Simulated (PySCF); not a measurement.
Input

```
{"job": {"kind": "uv", "xc": "B3LYP", "basis": "def2-SVPD", "ip": true, "nstates": 15}, "charge": 1, "multiplicity": 1}
Cu     0.001997    -0.014809    -0.009162
C      1.973436     0.015952    -0.014434
O      3.092685     0.031927    -0.017415
C     -0.999433     1.682258    -0.084238
O     -1.559621     2.650270    -0.128167
C     -0.943763    -1.741318     0.069605
O     -1.473441    -2.726280     0.115270
```

Command:

```sh
OMP_NUM_THREADS=1 python probes_run.py task.json out
```

Geometry: PBE0-D3(BJ)/def2-SVP.

Method: B3LYP/def2-SVPD, SCF density, gas phase (PySCF).

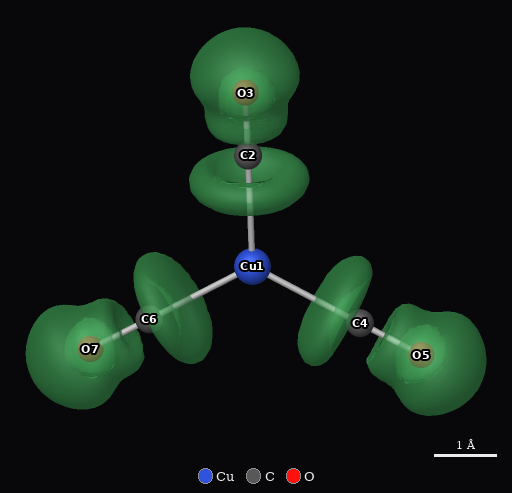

C₃CuO₃ (charge +1). Isosurface of the ELF at 0.75 (green), seen at a tilt. Core shells and regions of very low density are left out.

Identify the bonds, lone pairs and shells in this picture.

The ELF exceeds this value in three lobes of the valence shell of C pointing towards Cu (polar bonds) and three regions on O in which the atom's valence shell and bonds are merged.

Values along some short contacts:
C–O (1.12 Å): the ELF peaks at about 0.85 between the atoms: a short, multiple covalent bond. C–Cu (1.97 Å): the ELF peaks at about 0.95 in the valence shell of C, 0.6 Å from its nucleus, and is about 0.20 at the midpoint.

Time and hardware: the TDDFT B3LYP/def2-SVPD run behind this (7 atoms in its input) needed 88 s (wall time) on one thread of Arm Neoverse V1, with a peak memory of 0.75 GiB. The host was shared with other jobs, which can slow a run.
